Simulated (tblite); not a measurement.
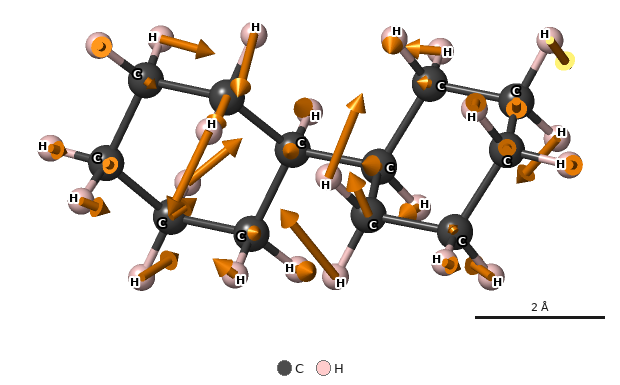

A relaxation of C12H22. The starting structure is drawn; orange arrows show the displacements, 10 times their true length. The two geometries are superimposed by the best rigid fit.

A ball-and-stick model, seen at a tilt.

Level of theory: tblite, GFN2-xTB geometry optimisation, gas phase. 

**Atoms of which element are displaced furthest, and by how much?**

Hydrogen: up to 0.16 Å, against 0.08 Å for carbon.

**Describe the change and its energy.**

The largest move after the best rigid fit is that of an H atom, 0.16 Å. By element the largest moves are H 0.16 Å, C 0.08 Å. Among the contacts that change: C–C 1.558 → 1.530 Å, C–H 1.111 → 1.092 Å, C–H 1.080 → 1.092 Å, C–C 1.518 → 1.526 Å. Over 63 geometry steps the energy falls by 2.15 kcal/mol.

Run time: the GFN2-xTB geometry optimisation behind this (34 atoms in its input) took 1.1 s of wall time on 2 threads of Intel Xeon Platinum 8259CL, with a peak memory of 0.19 GiB. The host was shared with other jobs.
